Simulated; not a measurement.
# W2NCl2 MXene bilayer (AA) in a perpendicular field

What dipole does a perpendicular field induce in the W2NCl2 MXene bilayer (AA)? A positive field points along +c.

Program: an electronic-structure code. Level of theory: plane-wave DFT, PBE-D3(BJ), built-in PAW, in the first sound run; inputs show where later runs differ. Results are calculated unless marked as measured.

## Step 1: The starting structure

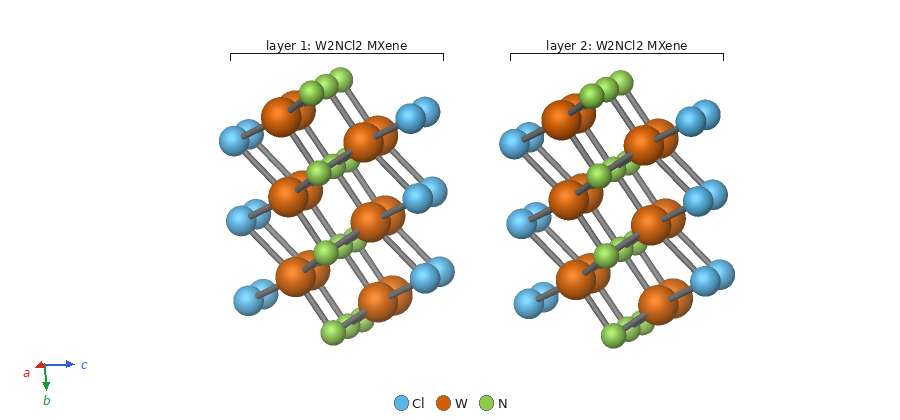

The cell as given, from the side, with the c axis across the page (chlorine blue, tungsten orange, nitrogen green). 2×3×1 cells are drawn. Some periodic images of atoms are drawn too.

The cell holds 10 atoms: 4 Cl, 4 W and 2 N. Its edges and angles: a = 3.054 Å, b = 3.054 Å, c = 60.785 Å, α = 90.0°, β = 90.0°, γ = 120.0°. Regions: layer 1: W2NCl2 MXene, 5 atoms (2 Cl, 2 W and 1 N); layer 2: W2NCl2 MXene, 5 atoms (2 Cl, 2 W and 1 N). Vacuum lies along c.

## Step 2: Relaxation

The starting cell is a guess, so the in-plane lattice and the atoms are relaxed first, with the slab cut off from its images along the normal.

File input.yaml:

```yaml
crystal:
  lattice:
    - [3.053908, 0.0, 0.0]
    - [-1.526954, 2.6447619088, 0.0]
    - [0.0, 0.0, 60.7846731934]
  atoms:
    - { symbol: Cl, position: [0.3333333333, 0.6666666667, 0.3775622833] }
    - { symbol: W, position: [0.6666666667, 0.3333333333, 0.4062072932], spin: 1.0 }
    - { symbol: "N", position: [0.0, 0.0, 0.4260312171] }
    - { symbol: W, position: [0.3333333333, 0.6666666667, 0.4458551409], spin: 1.0 }
    - { symbol: Cl, position: [0.6666666667, 0.3333333333, 0.4745001508] }
    - { symbol: Cl, position: [0.3333333333, 0.6666666667, 0.5254998492] }
    - { symbol: W, position: [0.6666666667, 0.3333333333, 0.5541448591], spin: 1.0 }
    - { symbol: "N", position: [0.0, 0.0, 0.5739687829] }
    - { symbol: W, position: [0.3333333333, 0.6666666667, 0.5937927068], spin: 1.0 }
    - { symbol: Cl, position: [0.6666666667, 0.3333333333, 0.6224377167] }
  periodic: [true, true, false]
magnetization:
  spin_polarized: true
kpoints:
  mp_grid: { grid: [12, 12, 1] }
hamiltonian:
  xc: pbe
  dispersion: d3bj
scf:
  occupations: { method: fermi_dirac, width: 0.05 }
  convergence: { dr2_threshold: 1.0e-09 }
relax:
  f_tol: 0.004
  max_steps: 90
  cell: {}
output:
  write_potential: true
  write_density: true
  volumetric_format: npy
```

Command:

```
dft run input.yaml --threads 4 --pin off --max-ram 12288MiB --backend cpu --events-out ev --progress --plain --runs-dir out
```

Numbers of over 12 decimals in the logs are rounded to 6 here.

Log:

```text
Warning: relax.cell: scf.convergence.dr2_threshold = 1e-9 eV is looser than the 1.61486460939e-10 eV advised for a relaxation that steers and ends on the stress (1e-10 eV for each atom of the cell: 10, times the square of relax.cell.stress_2d_tol = 0.05 N/m over 24.9 Å (the atoms' height at the walk's start and 5 Å past either face), 2.009e-2 GPa, over a crystal's default 0.05). What an SCF threshold leaves in a stress goes as its square root, and in the free energy as the threshold itself, and one threshold admits the most on a small cell: [figures from the program's tests cut] Set scf.convergence.dr2_threshold to 1.61486460939e-10 eV or tighter. [rest of the remark cut]
Engine: dft, x86_64-unknown-linux-gnu
Pseudopotentials: kind: paw
Pseudopotential: Cl, paw, valence charge 7, recommended cutoff 420 eV (normal), Cl.paw
Pseudopotential: W, paw, valence charge 14, recommended cutoff 420 eV (normal), W.paw
Pseudopotential: N, paw, valence charge 5, recommended cutoff 420 eV (normal), N.paw
Functional definition: PBE
  parameter kappa = 0.804
  parameter beta = 0.066725
  exchange = pbe_x(kappa = kappa, mu = beta*pi^2/3)
  correlation = pbe_c(beta = beta)
Crystal: 10 atoms, lattice volume = 490.949 Å³
Basis set: ecut = 420 eV, 9527 PW (Γ), exchange–correlation on 48×48×864 points (8 copies of the dense FFT grid, shifted against one another)
Bands: 59, of which v1, the nominal top of the filled ones, is band 47 counted from 1 (46 counted from 0)
Symmetry: 12 space group operations
Space group: P-3m1 (ITA 164), of the structure as read, at distance tolerance 7.9e-5 Å
Magnetic group: BNS 164.85 (UNI 1315), of the structure as read, at distance tolerance 7.9e-5 Å
k-points: 19 of 144
Non-local potential: Cl, projectors of the file, l = 0: 2, l = 1: 2, l = 2: 2
Non-local potential: W, projectors of the file, l = 0: 3, l = 1: 2, l = 2: 2, l = 3: 1
Non-local potential: N, projectors of the file, l = 0: 2, l = 1: 2, l = 2: 1
PAW form: soft (Blöchl's): semilocal exchange-correlation on the pseudo side does not see the compensation charge
PAW one-centre angular grid: Cl, 110 points (default); XC on 64 Gauss nodes
PAW one-centre angular grid: W, 590 points (default); XC on 64 Gauss nodes
PAW one-centre angular grid: N, 110 points (default); XC on 64 Gauss nodes
Initial density: superposition of atomic densities (neutral atoms: chi_scale 0, normalization atom)
Starting moments: Σ|m| = 4 μB on 4 of 10 sites
Initial wavefunctions: pseudopotential atomic-orbital guess
Functional: x = pbe(κ = 0.804, μ = 0.219515), c = pbe(β = 0.066725)
SCF iter   1: F=—  HF=-46631.022419 eV  |F-HF|=—  |Δ(HF+E_count)|=         —  Δρ=2.81e-2 (↑2.81e-2 ↓2.52e-2)  dr2=2.40e1  dr2_m=1.71e-1  M=2.120 μB ∫|m|=2.145 μB  β_m=0.30  ethr=3.10e-3  ⟨swp⟩=13.7  Hψ=15244  notcnv=0  defer=9
Mixer restart at iter 1: flushing history
preconditioner: auto → LDOS  [metal: Δε(μ)=0.011 eV  Ē_g=10.252 eV  σ=0.050 eV  W_gap=0.06  n_scr=40 (ndim 8)  ℏωp=13.2 eV  f_vac=0.699  D(μ)=8.17/eV (n_scr^D=32)]
spin=Collinear: LDOS preconditioning applied to the charge; magnetization (m = ρ↑ − ρ↓) channel mixes plain (no charge-response kernel on spin).
SCF iter   2: F=—  HF=-46629.403061 eV  |F-HF|=—  |Δ(HF+E_count)|=    1.62e0  Δρ=2.13e-2 (↑2.13e-2 ↓1.91e-2)  dr2=1.42e1  dr2_m=1.11e-1  M=1.924 μB ∫|m|=1.944 μB  β_m=0.65  ethr=3.10e-3  ⟨swp⟩=3.2  Hψ=4016  notcnv=0  defer=90
SCF iter   3: F=—  HF=-46627.257857 eV  |F-HF|=—  |Δ(HF+E_count)|=    2.15e0  Δρ=3.88e-3 (↑3.77e-3 ↓3.88e-3)  dr2=1.62e-1  dr2_m=1.25e-2  M=1.019 μB ∫|m|=1.035 μB  β_m=0.66  ethr=3.10e-3  ⟨swp⟩=5.6  Hψ=6465  notcnv=0  defer=96
SCF iter   4: F=—  HF=-46627.357155 eV  |F-HF|=—  |Δ(HF+E_count)|=         —  Δρ=3.25e-3 (↑2.85e-3 ↓3.25e-3)  dr2=2.52e-2  dr2_m=3.75e-2  M=0.381 μB ∫|m|=0.411 μB  β_m=0.66  ethr=1.73e-4  ⟨swp⟩=5.0  Hψ=6010  notcnv=0  defer=77
SCF iter   5: F=—  HF=-46627.357974 eV  |F-HF|=—  |Δ(HF+E_count)|=   8.18e-4  Δρ=1.63e-3 (↑1.45e-3 ↓1.63e-3)  dr2=3.60e-3  dr2_m=1.03e-2  M=0.223 μB ∫|m|=0.242 μB  β_m=0.83  ethr=2.68e-5  ⟨swp⟩=3.7  Hψ=4965  notcnv=0  defer=79
SCF iter   6: F=—  HF=-46627.359293 eV  |F-HF|=—  |Δ(HF+E_count)|=   1.32e-3  Δρ=3.44e-4 (↑2.87e-4 ↓3.44e-4)  dr2=9.59e-4  dr2_m=2.89e-4  M=0.050 μB ∫|m|=0.056 μB  β_m=0.80  ethr=3.83e-6  ⟨swp⟩=3.5  Hψ=5636  notcnv=0  defer=77
SCF iter   7: F=—  HF=-46627.359240 eV  |F-HF|=—  |Δ(HF+E_count)|=   5.27e-5  Δρ=1.07e-4 (↑1.07e-4 ↓9.59e-5)  dr2=9.29e-5  dr2_m=3.28e-5  M=0.018 μB ∫|m|=0.020 μB  β_m=0.77  ethr=1.02e-6  ⟨swp⟩=3.4  Hψ=5400  notcnv=0  defer=78
SCF iter   8: F=—  HF=-46627.359274 eV  |F-HF|=—  |Δ(HF+E_count)|=   3.34e-5  Δρ=3.42e-5 (↑3.42e-5 ↓2.56e-5)  dr2=8.57e-6  dr2_m=2.69e-6  M=0.005 μB ∫|m|=0.006 μB  β_m=0.81  ethr=9.88e-8  ⟨swp⟩=3.2  Hψ=5176  notcnv=0  defer=77
SCF iter   9: F=—  HF=-46627.359278 eV  |F-HF|=—  |Δ(HF+E_count)|=   3.95e-6  Δρ=8.31e-6 (↑5.54e-6 ↓8.31e-6)  dr2=6.43e-7  dr2_m=1.01e-7  M=0.000 μB ∫|m|=0.001 μB  β_m=0.79  ethr=9.11e-9  ⟨swp⟩=3.2  Hψ=5266  notcnv=0  defer=77
SCF iter  10: F=—  HF=-46627.359279 eV  |F-HF|=—  |Δ(HF+E_count)|=   1.08e-6  Δρ=1.90e-6 (↑1.85e-6 ↓1.90e-6)  dr2=2.21e-8  dr2_m=1.26e-8  M=-0.000 μB ∫|m|=0.000 μB  β_m=0.88  ethr=6.84e-10  ⟨swp⟩=3.3  Hψ=5229  notcnv=0  defer=77
SCF iter  11: F=—  HF=-46627.359279 eV  |F-HF|=—  |Δ(HF+E_count)|=   1.83e-7  Δρ=7.76e-7 (↑7.68e-7 ↓7.76e-7)  dr2=5.04e-9  dr2_m=1.87e-9  M=0.000 μB ∫|m|=0.000 μB  β_m=0.89  ethr=2.36e-11  ⟨swp⟩=3.6  Hψ=5861  notcnv=0  defer=77
SCF iter  12: F=—  HF=-46627.359279 eV  |F-HF|=—  |Δ(HF+E_count)|=   9.46e-9  Δρ=2.91e-7 (↑2.34e-7 ↓2.91e-7)  dr2=8.31e-10  dr2_m=1.85e-10  M=0.000 μB ∫|m|=0.000 μB  β_m=0.84  ethr=5.36e-12  ⟨swp⟩=4.0  Hψ=6261  notcnv=0  defer=77
SCF iter  13: F=-46627.359279 eV  HF=-46627.359279 eV  |F-HF|=5.09e-10  |Δ(HF+E_count)|=   3.15e-9  Δρ=6.75e-8 (↑6.75e-8 ↓6.47e-8)  dr2=7.30e-11  dr2_m=1.04e-11  M=0.000 μB ∫|m|=0.000 μB  ethr=1.00e-12  ⟨swp⟩=9.3  Hψ=19893  notcnv=0
WARN: the starting moments were not kept: the SCF closed with an absolute magnetisation of 4.6e-6 μB, where they sum to 4 μB in size (4 sites). That is at most 0.1 of that sum. Measured as dr2_m measures the in/out step, that magnetisation stands 2.9e-12 eV from none, at or under the dr2_threshold of 1.0e-9 eV: it is no larger than a step whose dr2_m would equal this threshold. The system may hold no moment; this SCF [...]
SCF 1 converged in 13 iterations: F = -46627.359279 eV  dr2 = 7.30e-11
[...]
relax step  10: F+E_penalty+E_count = -46628.75876087 eV  Δ(F+E_penalty+E_count) = -9.077e-5 eV  max|allowed force component| = 1.997e-4 eV/Å  Δτ_max = 0.0007 Å  P = -0.002 N/m  Ω = 449.201 Å³  energy of the carried Pulay correction = +6.802e-5 eV  fix = [c, alpha, beta]  reactions: c -0.000 N/m  (6 SCF iters, accepted)
iter 1 solved again at ethr=1.31e-7 eV; its pass at ethr=3.10e-3 eV (dr2=1.23e-4 eV) is discarded
SCF iter   1: F=—  HF=-46628.758313 eV  |F-HF|=—  |Δ(HF+E_count)|=         —  Δρ=6.08e-7 (↑5.56e-7 ↓6.08e-7)  dr2=4.60e-9  dr2_m=3.07e-11  M=0.000 μB ∫|m|=0.000 μB  β_m=0.65  ethr=1.31e-7  ⟨swp⟩=7.8  Hψ=28094  notcnv=0
eigensolver tolerance schedule: the retry pair's looser diagonalisation over-reported the residual by 26734.49 of it (diagonalisation noise at an unbounded share of the residual, at the tolerance the schedule requests for it); recorded, not acted on — ethr = c·dr2/N_el stays at c = 1.0e-1
preconditioner: auto → LDOS  [metal: Δε(μ)=0.089 eV  Ē_g=9.434 eV  σ=0.050 eV  W_gap=0.42  n_scr=36 (ndim 8)  ℏωp=13.8 eV  f_vac=0.677  D(μ)=4.16/eV (n_scr^D=24)]
spin=Collinear: LDOS preconditioning applied to the charge; magnetization (m = ρ↑ − ρ↓) channel mixes plain (no charge-response kernel on spin).
SCF iter   2: F=—  HF=-46628.758712 eV  |F-HF|=—  |Δ(HF+E_count)|=   3.99e-4  Δρ=4.43e-7 (↑4.43e-7 ↓4.25e-7)  dr2=3.17e-9  dr2_m=7.46e-12  M=0.000 μB ∫|m|=0.000 μB  β_m=0.34  ethr=4.89e-12  ⟨swp⟩=8.1  Hψ=12298  notcnv=0
SCF iter   3: F=—  HF=-46628.758712 eV  |F-HF|=—  |Δ(HF+E_count)|=   1.23e-9  Δρ=2.50e-7 (↑2.50e-7 ↓2.36e-7)  dr2=7.35e-10  dr2_m=8.50e-12  M=0.000 μB ∫|m|=0.000 μB  β_m=0.67  ethr=3.37e-12  ⟨swp⟩=2.9  Hψ=3652  notcnv=0
SCF iter   4: F=-46628.758712 eV  HF=-46628.758712 eV  |F-HF|=1.16e-9  |Δ(HF+E_count)|=   1.26e-9  Δρ=9.18e-8 (↑8.73e-8 ↓9.18e-8)  dr2=1.21e-10  dr2_m=1.10e-12  M=0.000 μB ∫|m|=0.000 μB  ethr=1.00e-12  ⟨swp⟩=16.1  Hψ=21727  notcnv=0
the starting moments were not kept: the SCF closed with an absolute magnetisation of 2.9e-6 μB, where they sum to 4 μB in size (4 sites). That is at most 0.1 of that sum. Measured as dr2_m measures the in/out step, that magnetisation stands 4.3e-13 eV from none, at or under the dr2_threshold of 1.0e-9 eV: it is no larger than a step whose dr2_m would equal this threshold.
SCF 11 converged in 4 iterations: F = -46628.758712 eV  dr2 = 1.21e-10
relax step  11: F+E_penalty+E_count = -46628.75871212 eV  Δ(F+E_penalty+E_count) = +4.876e-5 eV  max|allowed force component| = 2.012e-4 eV/Å  Δτ_max = 0.0000 Å  P = -0.003 N/m  Ω = 449.201 Å³  fix = [c, alpha, beta]  reactions: c -0.000 N/m  stress off target by 2.84e-3 N/m on what of the cell is left free  SCF on the basis re-selected at this cell (its energy is not comparable with the rows above)  (4 SCF iters)
basis re-selected at this cell: Δ(F+E_penalty+E_count) = +4.876e-5 eV, ΔP = -0.001 N/m vs the last step (what re-selecting the basis moved, of the pressure what is left beyond the Pulay correction that the steps carried, after the strain that the cell walked since its last selection, with what the two solves' SCF thresholds leave and, on support functions, any second-order correction that the steps lacked; it is no m [...]
WARN: The output density's exchange-correlation potential varies sharply where the density is thin. Do not read a vacuum level from v_tot or v_xc, or from such a field of the output density. On a cell that repeats whose density bears no net charge and no dipole along the vacuum's axis use v_es (v_loc + v_h of the components); under efield.dipole_correction with no amplitude use v_es + v_field, which holds any externa [...]
SCF converged after 4 iterations
Magnetization: 0.0000 μB (47.0000 up, 47.0000 down)
Absolute magnetization: 0.0000 μB (∫|ρ↑−ρ↓|, with the PAW one-centre terms)
Spin contamination: 0.0000 ħ² per cell (⟨S²⟩ above its minimum at these occupations)
Per-site moments (μB) at R_I (Å): [(-3.302855451983206e-8, 1.038676), (4.215870648179228e-7, 0.912337), (-5.9022280151234756e-8, 0.912337), (2.2489673744458208e-7, 0.912579), (-2.6644002523848407e-8, 1.037369), (-2.6644002544233575e-8, 1.037369), (2.2489673744923737e-7, 0.912579), (-5.9022280160332075e-8, 0.912337), (4.215870647249413e-7, 0.912337), (-3.302855447812776e-8, 1.038676)]
Free energy (F): -46628.758712 eV
Harris-Foulkes:  -46628.758712 eV  (|F-HF|=1.16e-9)
Internal energy: -46628.723742 eV  (E = F + TS)
E sigma→0 (E₀):  -46628.741227 eV
Entropy (-TS):   -0.034970 eV (-3.497 meV/atom)
Fermi energy:    -3.875323 eV
--- Per-component energies (eV) ---
  E_band       = -2369.839846
  E_kinetic    = 2724.519390
  E_local      = -989319.849266  (includes V_loc(G=0)·N_el)
  E_nonlocal   = 210.021456
  E_hartree    = 493071.434967
  E_xc         = -1619.269244
  E_vxc        = -1600.639772  (∫ρ·V_xc dr)
  E_paw        = -37142.139689  (= ΣΔE_a)
  E_vpaw       = -526.764694  (= ΣTr[D̂ρ^β])
  E_aug_tail   = 0.000331  (compensation charges beyond the density's cutoff)
  E_ewald      = 485450.304653
  E_disp       = -3.746340  (pairwise vdW)
  E_smearing   = -0.034970  (= −TS)
  E_closure    = -0.000000  (closes the sum)
  Σ components = -46628.758712   (vs F -46628.758712, Δ=0.00e0)
--- Forces (eV/Å), atoms counted from 1 ---
  atom   1  Cl     0.00000000    -0.00000000     0.00003028
  atom   2  W      0.00000000     0.00000000     0.00000396
  atom   3  N     -0.00000000    -0.00000000    -0.00020117
  atom   4  W      0.00000000    -0.00000000     0.00008023
  atom   5  Cl     0.00000000     0.00000000    -0.00003176
  atom   6  Cl     0.00000000    -0.00000000     0.00003176
  atom   7  W      0.00000000     0.00000000    -0.00008023
  atom   8  N      0.00000000     0.00000000     0.00020117
  atom   9  W      0.00000000    -0.00000000    -0.00000396
  atom  10  Cl     0.00000000     0.00000000    -0.00003028
  max |Σ_I F_I| component: 3.70e-17 eV/Å
--- 2D stress c σ (N/m, compression-positive) ---
       -0.002836       0.000000       0.000000
        0.000000      -0.002836       0.000000
        0.000000       0.000000      -0.000000
  P = ½ c Tr σ = -0.0028 N/m
--- Band table (eV; the first three rows and the last of 38) ---
  k-point 0 ↑: bands = [... 43 lower, -5.0540, -5.0438, -5.0438, -5.0309, -4.9998, -3.9803, -3.9803, -3.9782, ... 8 higher]
  k-point 1 ↑: bands = [... 43 lower, -5.3997, -4.9036, -4.8924, -4.8024, -4.7708, -4.1060, -4.1002, -3.8173, ... 8 higher]
  k-point 2 ↑: bands = [... 43 lower, -5.9754, -4.6985, -4.6609, -4.4765, -4.4407, -4.4322, -4.4027, -3.4646, ... 8 higher]
  k-point 18 ↓: bands = [... 43 lower, -4.5424, -4.3711, -4.3711, -4.3383, -4.3383, -2.5753, -2.5753, -2.5220, ... 8 higher]
  the weakly bound empty levels are not read free of the cell's end (no_gap_told)
--- Relaxed structure (9 steps of the walk, 9 accepted, 2 SCFs on fresh bases) ---
  F+E_penalty+E_count = -46628.75871212 eV   max|allowed force component| = 2.012e-4 eV/Å   (the final SCF, on the basis selected at the relaxed cell)
  cell:  # Å, volume = 449.2012 Å³
    - [2.921179, 0, 0]
    - [-1.460589, 2.529815, 0]
    - [0, 0, 60.7846731934]
  atoms:
    - { symbol: Cl, position: [0.333333, 0.666667, 0.366091] }
    - { symbol: W, position: [0.666667, 0.333333, 0.396851] }
    - { symbol: N, position: [0, 0, 0.420390] }
    - { symbol: W, position: [0.333333, 0.666667, 0.443945] }
    - { symbol: Cl, position: [0.666667, 0.333333, 0.474634] }
    - { symbol: Cl, position: [0.333333, 0.666667, 0.525366] }
    - { symbol: W, position: [0.666667, 0.333333, 0.556055] }
    - { symbol: N, position: [0, 0, 0.579610] }
    - { symbol: W, position: [0.333333, 0.666667, 0.603149] }
    - { symbol: Cl, position: [0.666667, 0.333333, 0.633909] }
```

Wall time 2.8 min (4 threads of AMD EPYC 9R14 (Zen 4), shared host); peak memory 1.7 GiB.

Relaxation path:

```
step  energy less that of the first step (eV)  largest force component (eV/Å)  volume (Å³)
   1                                   0.0000                          1.1561       490.95
   2                                  -0.9309                          0.6777       476.12
   3                                  -1.2895                          0.3571       452.00
   4                                  -1.3906                          0.1306       447.99
   5                                  -1.4033                          0.0509       450.69
   6                                  -1.4069                          0.0345       449.51
   7                                  -1.4075                          0.0210       449.41
   8                                  -1.4075                          0.0008       449.42
  9*                                  -1.3994                          0.0009       449.42
  10                                  -1.3995                          0.0002       449.20
 11*                                  -1.3994                          0.0002       449.20
```

Relaxation steps marked * repeat the geometry before them on a plane-wave basis chosen anew for their cell, so energy and pressure can jump there.

Forces are held to the 12 operations that the run works with; a distortion that breaks them can't arise in this run.

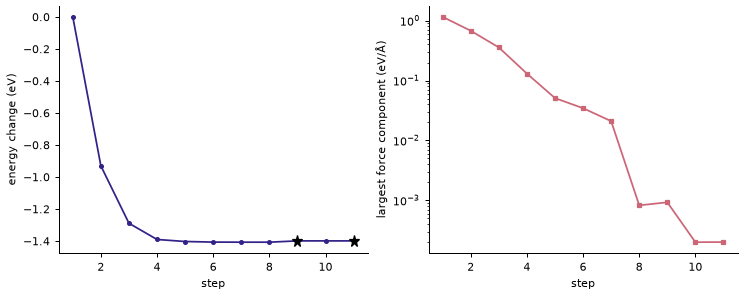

Energy and largest force along the relaxation. Stars mark steps on a basis chosen anew.

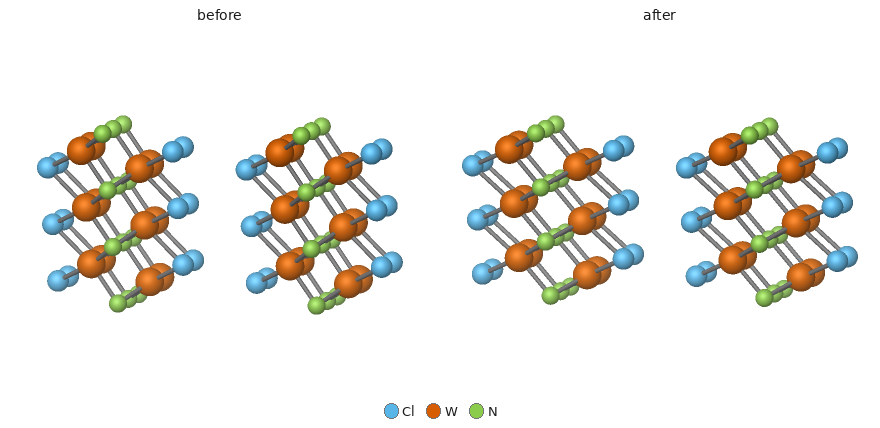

Before and after, at one scale.

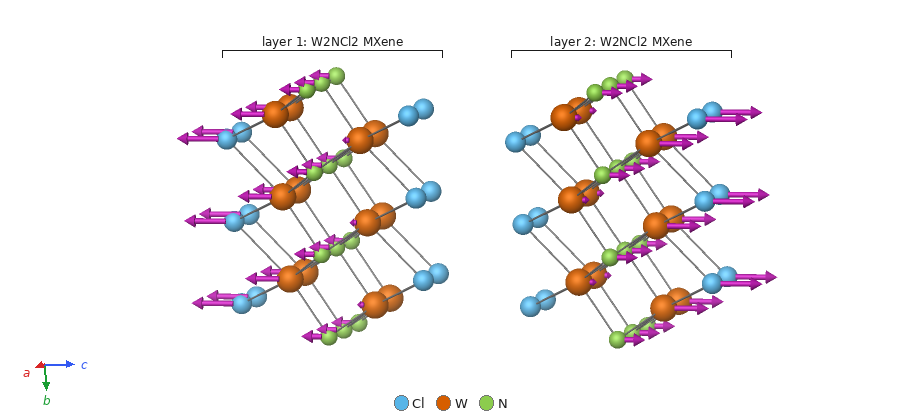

Displacements in the relaxation, exaggerated, measured against the changing cell; the longest in the cell stands for 0.70 Å. 2×3×1 cells are drawn. Some periodic images of atoms are drawn too.

```
cell as run  before  after  change
      a (Å)   3.054  2.921  -4.3 %
      b (Å)   3.054  2.921  -4.3 %
```

The atoms that moved most (Å, along periodic axes as changes of fractional coordinates times the final cell, across vacuum about the mean position):

```
atom     dx     dy      dz  length
 Cl1  0.000  0.000  -0.697   0.697
Cl10  0.000  0.000   0.697   0.697
  W9  0.000  0.000   0.569   0.569
  W2  0.000  0.000  -0.569   0.569
  N8  0.000  0.000   0.343   0.343
  N3  0.000  0.000  -0.343   0.343
  W4  0.000  0.000  -0.116   0.116
  W7  0.000  0.000   0.116   0.116
```

The relaxed structure:

```cif
data_structure
_symmetry_space_group_name_H-M 'P 1'
_symmetry_Int_Tables_number 1
_cell_length_a 2.9212
_cell_length_b 2.9212
_cell_length_c 60.7847
_cell_angle_alpha 90.000
_cell_angle_beta 90.000
_cell_angle_gamma 120.000
_cell_volume 449.20
loop_
_atom_site_label
_atom_site_type_symbol
_atom_site_fract_x
_atom_site_fract_y
_atom_site_fract_z
_atom_site_occupancy
Cl1 Cl 0.33333 0.66667 0.36609 1
W2 W 0.66667 0.33333 0.39685 1
N3 N 0.00000 0.00000 0.42039 1
W4 W 0.33333 0.66667 0.44394 1
Cl5 Cl 0.66667 0.33333 0.47463 1
Cl6 Cl 0.33333 0.66667 0.52537 1
W7 W 0.66667 0.33333 0.55606 1
N8 N 0.00000 0.00000 0.57961 1
W9 W 0.33333 0.66667 0.60315 1
Cl10 Cl 0.66667 0.33333 0.63391 1
```

This step gave:

| Quantity | Value |
| --- | --- |
| energy at zero smearing | -46628.7412 eV |

The lattice constant a goes from 3.054 to 2.921 Å.

[end of part 1 of 3]

[Logs are printed without paths, hosts, clocks, repeated set-up lines and the standing remarks that a program may print on its own settings, such as how far it seeks lower states.]

[Hosts, paths, dates, database ids (printed as entryN), source tags and the programs' standing remarks are cut or masked in the printed files.]

[Maps of the electrostatic potential energy from the program leave out the sawtooth potential of an applied field or a dipole correction, so their vacuum need not be flat; planar profiles and work functions include it.]
